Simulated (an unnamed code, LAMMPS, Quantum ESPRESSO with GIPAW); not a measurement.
# From local structure to NMR parameters in Si5Al4Li14O23

The model is an aluminosilicate glass of 46 atoms, Si5Al4Li14O23, relaxed by DFT.

```
Si Al Li O
1.0
     7.72644   -0.08273    0.07747
    -0.08273    7.89130    0.03111
     0.07747    0.03111    7.99031
Si Al Li O
5 4 14 23
Cartesian
  6.7131 0.6709 3.4885
  5.4331 7.1751 7.4165
  7.0579 5.0899 5.4483
  1.2560 5.5360 0.8780
  4.5426 3.8252 4.3039
  1.4036 6.9854 3.5647
  0.7245 2.5029 5.2177
  4.7446 2.3394 1.5928
  3.3650 1.0814 5.4369
  5.8136 2.0239 6.7045
  2.2482 5.1536 6.3133
  0.4296 -0.0546 6.4020
  2.4045 4.3615 3.2573
  7.4311 3.4833 2.7242
  3.0311 -0.0887 8.1150
  6.6347 4.1992 7.9554
  6.0441 5.9484 2.2107
  2.0834 1.6260 2.7136
  3.9886 4.7249 0.6859
  3.9799 7.5552 2.3502
  2.8442 2.6901 7.8225
  4.3455 6.6343 4.8067
  0.1484 0.2431 0.7952
  1.9429 1.7197 6.2781
  4.5212 2.3866 5.0926
  6.2342 1.8918 2.4944
  3.3780 1.2495 1.3702
  4.1583 3.6603 2.7138
  0.3912 0.1957 2.6743
  5.0834 3.2003 8.0780
  2.8265 0.0736 4.0984
  -0.0697 3.8576 6.1529
  4.7256 6.4772 0.7617
  1.2357 3.0303 3.6554
  0.5574 6.1349 4.8824
  6.1081 4.4873 4.2323
  6.6209 0.4263 7.6138
  3.5212 4.9199 4.9152
  7.4963 4.9255 1.4119
  1.2885 6.9094 7.9154
  5.5541 7.3527 3.5224
  7.1982 1.1629 4.9941
  2.0636 5.9560 2.3050
  2.1884 4.4272 0.1269
  4.2519 -0.1022 6.4692
  6.1040 5.9144 6.4988
```

Atoms are numbered through the whole cell, in this order.

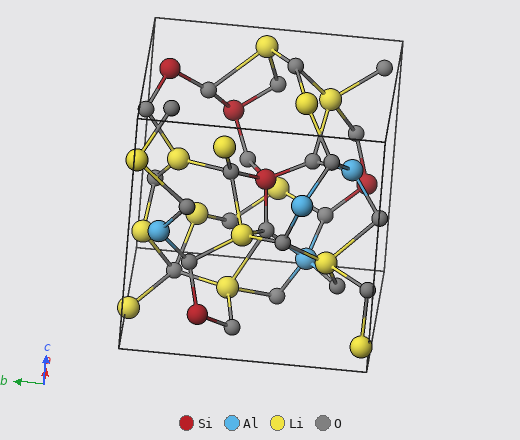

The relaxed model (silicon red, aluminium blue, lithium yellow, oxygen grey). Some periodic images of atoms are drawn too.

```
atom       surroundings          further  mean bond (Å)  bridge angle (°)
 Al6              Al[4]  next 1 Al, 3 Si          1.767               134
 Al7              Al[4]  next 1 Al, 2 Si          1.787               120
 Al8              Al[4]        next 2 Si          1.782               131
 Al9              Al[4]  next 2 Al, 2 Si          1.778               138
Li10              Li[5]                -          2.201                 -
Li11              Li[4]                -          2.206                 -
Li12              Li[5]                -          2.164                 -
Li13              Li[4]                -          1.936                 -
Li14              Li[4]                -          2.027                 -
Li15              Li[4]                -          2.047                 -
Li16              Li[4]                -          2.024                 -
Li17              Li[4]                -          2.114                 -
Li18              Li[4]                -          2.055                 -
Li19              Li[4]                -          2.015                 -
Li20              Li[5]                -          2.141                 -
Li21              Li[4]                -          2.101                 -
Li22              Li[5]                -          2.120                 -
Li23              Li[3]                -          1.887                 -
 O24   bridging Al-O-Al        near 2 Li          1.783               115
 O25   bridging Al-O-Si        near 1 Li          1.709               138
 O26   bridging Al-O-Si        near 1 Li          1.722               137
 O27  non-bridging Al-O        near 4 Li          1.762                 -
 O28   bridging Al-O-Si        near 2 Li          1.737               126
 O29   bridging Al-O-Si        near 2 Li          1.728               121
 O30  non-bridging Al-O        near 4 Li          1.738                 -
 O31   bridging Al-O-Al        near 3 Li          1.757               143
 O32   bridging Al-O-Si        near 2 Li          1.735               121
 O33  non-bridging Si-O        near 4 Li          1.620                 -
 O34  non-bridging Al-O        near 3 Li          1.726                 -
 O35   bridging Al-O-Si        near 2 Li          1.708               149
 O36   bridging Si-O-Si        near 2 Li          1.679               130
 O37  non-bridging Si-O        near 3 Li          1.606                 -
 O38  non-bridging Si-O        near 3 Li          1.617                 -
 O39  non-bridging Si-O        near 3 Li          1.642                 -
 O40  non-bridging Si-O        near 4 Li          1.647                 -
 O41  non-bridging Si-O        near 3 Li          1.619                 -
 O42   bridging Al-O-Si        near 2 Li          1.728               124
 O43   bridging Al-O-Si        near 2 Li          1.724               125
 O44  non-bridging Si-O        near 3 Li          1.632                 -
 O45   bridging Al-O-Si        near 2 Li          1.741               157
 O46   bridging Si-O-Si        near 2 Li          1.669               162
```

**Question.** What NMR parameters does DFT with PBE give for these sites (GIPAW shieldings, PAW field gradients)?

To turn shieldings into shifts, lines fitted to measured solids are used. 27Al: δ = (560.1 − σ) / 0.902, zero at aqueous Al3+, fitted to 7 measured sites in Al2O3, Al2PO4(OH)3, Al2SiO5, AlOOH, AlPO4 and Na2Al2B2O7, with a scatter of 4.0 ppm (standard error over the points kept); 7Li: δ = (88.02 − σ), zero at aqueous Li+, fitted to 7 measured sites in Li2CO3, Li2O, Li2S, Li2Si2O5, Li3PO4, LiF and SrLi2SiO4, with a scatter of 0.56 ppm (standard error over the points kept); 17O: δ = (263.5 − σ) / 1.182, zero at liquid water, fitted to 7 measured sites in Al2O3, Li2SO4·H2O, MgO, Na2Si2O5 and SiO2, with a scatter of 5.0 ppm (standard error over the points kept). Those crystals were relaxed in atoms and cell by the unnamed code on the PAW set used for this model (soft_1). The σ that goes into the lines is σ_iso plus the shape term of a spherical sample, 7.7 ppm here. Of the shifts, all of 27Al (fitted from 12.6 to 70.3 ppm) lie beyond the fitted range, where the error can exceed the scatter.

σ_iso holds no macroscopic shape term. C_Q is for 27Al, 7Li and 17O.

| atom | σ_iso (ppm) | span (ppm) | δ_iso (ppm) | C_Q (MHz) | η_Q |
| --- | --- | --- | --- | --- | --- |
| Al6 | 485.1 | 27.1 | 74.4 | 2.53 | 0.86 |
| Al7 | 472.2 | 64.4 | 88.8 | -7.57 | 0.24 |
| Al8 | 472.8 | 84.1 | 88.1 | 10.40 | 0.20 |
| Al9 | 487.2 | 32.8 | 72.2 | 6.44 | 0.34 |
| Li10 | 80.80 | 9.5 | -0.52 | -0.350 | 0.42 |
| Li11 | 81.01 | 15.7 | -0.74 | 0.342 | 0.68 |
| Li12 | 81.10 | 6.3 | -0.83 | 0.190 | 0.98 |
| Li13 | 79.13 | 12.7 | 1.14 | 0.296 | 0.16 |
| Li14 | 79.82 | 12.1 | 0.45 | -0.257 | 0.59 |
| Li15 | 79.76 | 13.9 | 0.51 | 0.327 | 0.83 |
| Li16 | 79.56 | 16.9 | 0.72 | 0.341 | 0.72 |
| Li17 | 80.51 | 12.2 | -0.24 | -0.330 | 0.76 |
| Li18 | 79.51 | 17.7 | 0.76 | 0.429 | 0.29 |
| Li19 | 79.63 | 10.9 | 0.64 | -0.262 | 0.23 |
| Li20 | 80.21 | 7.2 | 0.06 | -0.209 | 0.48 |
| Li21 | 80.27 | 11.5 | 0.00 | -0.199 | 0.57 |
| Li22 | 80.36 | 10.1 | -0.09 | 0.280 | 0.40 |
| Li23 | 79.27 | 16.4 | 1.00 | -0.403 | 0.45 |
| O24 | 219.8 | - | 30.5 | -2.15 | 0.62 |
| O25 | 195.3 | - | 51.2 | -4.74 | 0.47 |
| O26 | 193.8 | - | 52.4 | -4.06 | 0.53 |
| O27 | 205.2 | - | 42.8 | -1.94 | 0.61 |
| O28 | 191.3 | - | 54.6 | -3.69 | 0.29 |
| O29 | 183.3 | - | 61.4 | -3.02 | 0.69 |
| O30 | 209.0 | - | 39.5 | -0.83 | 0.55 |
| O31 | 221.4 | - | 29.0 | -2.66 | 0.05 |
| O32 | 197.9 | - | 48.9 | -3.79 | 0.54 |
| O33 | 195.1 | - | 51.3 | -3.14 | 0.31 |
| O34 | 193.5 | - | 52.7 | -1.62 | 0.91 |
| O35 | 210.7 | - | 38.1 | -4.57 | 0.29 |
| O36 | 179.5 | - | 64.6 | -5.16 | 0.61 |
| O37 | 182.2 | - | 62.3 | -3.31 | 0.23 |
| O38 | 194.8 | - | 51.6 | -3.27 | 0.16 |
| O39 | 188.7 | - | 56.7 | -3.20 | 0.18 |
| O40 | 188.3 | - | 57.1 | -3.13 | 0.24 |
| O41 | 194.5 | - | 51.9 | -3.39 | 0.12 |
| O42 | 182.6 | - | 61.9 | -4.34 | 0.21 |
| O43 | 192.8 | - | 53.2 | -3.73 | 0.19 |
| O44 | 187.2 | - | 58.0 | -3.09 | 0.18 |
| O45 | 208.7 | - | 39.8 | -4.60 | 0.16 |
| O46 | 192.1 | - | 53.8 | -6.24 | 0.14 |

The 7Li shift falls as the mean bond lengthens (correlation -0.93 over 14 atoms). Non-bridging oxygens have smaller couplings than bridging ones (mean P_Q 2.7 against 4.2 MHz), as their bonds to the modifiers are more ionic. Al-O-Si bridges have a mean P_Q of 4.2 MHz and Si-O-Si bridges 5.9 MHz, the drop that parts them in ¹⁷O MQMAS. Over the 9 sites of class Li[4], δ_iso falls with the mean bond length, by 0.074 ppm for each 0.01 Å (correlation -0.96). Over the 9 sites of class bridging Al-O-Si, δ_iso falls with the mean bridging angle, by 0.51 ppm for each degree (correlation -0.82). A cell this small, quenched at 20 K/ps, samples local units but gives no reliable shares of them. Strain and the lack of motion tend to raise the couplings of tetrahedral and modifier sites above measured ones. Non-bridging oxygen on aluminium is rare in real glasses unless modifiers are in large excess, and a fast quench makes more of it. In tests on four oxide crystals this set-up gave field gradients 4 to 9 % above those of a second PAW code at oxygen, and 6 % below at Al in corundum. The response used a single k-point, (¼, ¼, ¼). In tests on three oxide cells of about 25 atoms that left errors of 1 to 3.5 ppm on Si and Al, under 1 ppm on B, Li and H and 5 to 12 ppm on O (r.m.s., against a shifted 2×2×2 mesh); other nuclei were not tested. Spans missed by up to 10 ppm on Si and Al and by tens of ppm on O, so none are given for anions.

Wall times in the study that this comes from, which may hold more runs than are used here (PBE, Li14Al4Si5O23, 46 atoms), on shared hosts:

| program | run | k-mesh | cutoff | hardware | wall time |
| --- | --- | --- | --- | --- | --- |
| unnamed code | SCF and fields at the nuclei | 2×2×2 | 420 eV | 4 threads of Arm Neoverse V2 | 16 s |

Each time is that of one step. Some steps read the files of earlier runs, which need not all be listed here.

[Logs are printed without paths, hosts, clocks, repeated set-up lines and the standing remarks that a program may print on its own settings, such as how far it seeks lower states.]

[Hosts, paths, dates, database ids (printed as entryN), source tags and the programs' standing remarks are cut or masked in the printed files.]

[Where a shifted k mesh is named, it is that of the shielding runs; field gradients and relaxations by the unnamed code can have run on the unshifted mesh.]

[This study's Quantum ESPRESSO runs used a patched development version (8.0dev).]
